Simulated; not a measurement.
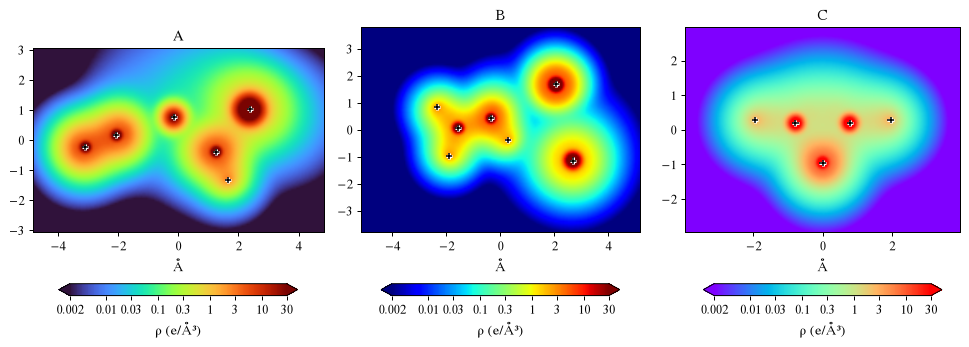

The electron density of 3 systems, each on a plane through atoms (crosses mark nuclei in the plane).

Method: isolated molecule in a Gaussian basis; Kohn-Sham density functional theory, functional PBE0.

System 1: B$_{2}$H$_{2}$O (SMILES B1BO1), the molecular plane. Geometry: r2SCAN-D4/def2-TZVP.

```xyz
5

B    -0.7562   -0.0993   -0.4392
B    -1.6233    1.2074   -0.4507
O    -2.1230   -0.0672   -0.6776
H    -0.0350   -1.0375   -0.4135
H    -2.2076    2.2367   -0.4424
```

System 2: GeHLiN$_{3}$ (charge −1), the molecular plane. Geometry: PBE0-D3(BJ)/def2-SVPD; the highest occupied orbital lies above zero, a sign that basis and functional describe the outermost electron poorly.

```yaml
atoms:
  - { symbol: Ge, position_ang: [-1.5653, -4.0893, 2.1108] }
  - { symbol: Li, position_ang: [-1.3363, -1.5574, 2.0561] }
  - { symbol: N, position_ang: [-1.3439, 0.4050, 1.6789] }
  - { symbol: N, position_ang: [-1.3861, 1.4847, 1.4023] }
  - { symbol: N, position_ang: [-2.0733, -2.8084, 0.9524] }
  - { symbol: H, position_ang: [-2.5680, -3.0811, 0.1064] }
```

System 3: CH$_{4}$KNS, the plane of atoms K2, H6 and N3. Geometry: B3LYP/6-31G*.

```xyz
8

C     0.1898    0.7363    3.3548
K    -2.2512    2.8915    1.0579
N    -0.5874    1.2911    2.5166
S    -1.8641    0.5299   -0.5826
H    -3.0104   -0.1629   -0.3804
H    -0.7699    0.6835    1.6938
H     0.6169   -0.2648    3.2204
H     0.4667    1.2633    4.2719
```

Q: Match each panel to its system.

A: Panel A is system 2, GeHLiN$_{3}$: the plane holds Ge, Li, N and H. N–N (1.12 Å): the density is about 4.5 e/Å³ at the midpoint. Panel B is system 3, CH$_{4}$KNS: the plane holds C, K, N, S and H. C–N (1.27 Å): ρ at the midpoint is about 2.9 e/Å³. Panel C is system 1, B$_{2}$H$_{2}$O: the plane holds B, O and H. B–O (1.39 Å): ρ is about 2 e/Å³ halfway.

Timing: 3 timed runs behind this (inputs of 5 to 8 atoms) took 1.5 to 7.2 s of wall time each, on 2 threads of Arm Neoverse V1. Launch command: `dft run input.yaml --threads 2 --pin off --max-ram 4350MiB --events-out events.jsonl --progress --plain --runs-dir runs`. The hosts were shared, so the times are rough. The program was a development build.
